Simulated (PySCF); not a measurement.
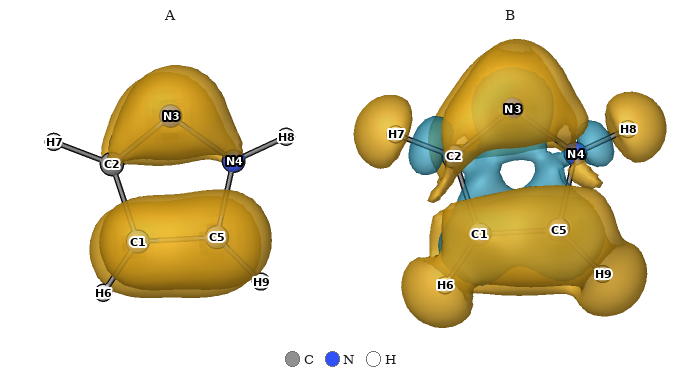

Figure. C3H4N2, SMILES `c1cn[nH]c1`. The Fukui function f⁻ from two separate SCF calculations and the density of the HOMO, at ±0.015 e/Å³ (yellow positive, teal negative).

Level of theory: BP86/6-311+G** (PySCF), at a geometry from GFN2-xTB. No frequency check shows the geometry to be a minimum.

Geometry (Å), atoms numbered from 1:

```
C1       0.7221    0.9466    0.0000
C2       1.0839   -0.4094    0.0000
N3       0.0184   -1.1840    0.0000
N4      -1.0238   -0.3595    0.0000
C5      -0.6517    0.9369    0.0000
H6       1.3718    1.7969    0.0000
H7       2.0660   -0.8380    0.0000
H8      -1.9591   -0.7341    0.0000
H9      -1.3668    1.7344    0.0000
```

**Which panel is which, and how good is the frozen-orbital picture?**

B is f⁻ (it has negative regions), A the HOMO density. The HOMO lies on C5 (30 %), N3 (28 %) and C1 (24 %); f⁻ (Hirshfeld-condensed) is largest on N3 (0.21), C5 (0.20) and C1 (0.17); the vertical ionisation energy is 9.61 eV (the stability of the cation's solution wasn't checked). Relaxation shifts 25 % of the electron between atoms. The orbital energy is −6.27 eV.

The PySCF run took 82 s on 1 thread of Arm Neoverse V2 (shared host), peak memory 0.52 GiB.
